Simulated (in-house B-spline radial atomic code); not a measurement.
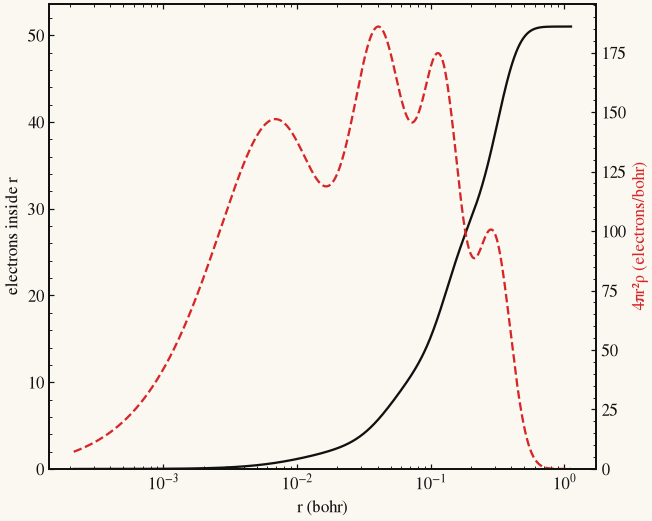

System: Pu⁴³⁺ (Z = 94, 51 electrons), configuration [Kr] 4d10 4f5 (high spin). Method: scalar-relativistic (spin-free one-electron X2C) B97-1, spin-polarised, spherical density, exact exchange averaged over the configuration, Fermi nucleus, basis-set limit; computed with an in-house B-spline radial code. Radial functions and radii carry no picture-change correction.

```
Z = 94
electrons = 51.0
configuration = [Kr] 4d10 4f5
hamiltonian = x2c
method = b97_1
spin_polarised = True
nucleus = fermi
rms_radius = 5.8948
mass_number = 244
atomic_mass = 244.064204401
speed_of_light = 137.035999084
exact_exchange = averaged over the configuration
```

Launched within a batch that task.json describes:
```bash
python run_scf.py task.json out
```

The plot shows the number of electrons inside radius r (solid) and the radial density 4πr²ρ (dashed).

Question: Read the plot.

Answer: The count levels off at 51 electrons. Half of them lie within 0.166 bohr, 90 % within 0.391 bohr and 99 % within 0.556 bohr. The radial density has minima at 0.016, 0.072 and 0.21 bohr, where the count stands at 2.0, 11.0 and 30.0; these part the shells that the density resolves.

The calculation behind this needed 0.5 s (wall time) on one thread (processor not recorded).
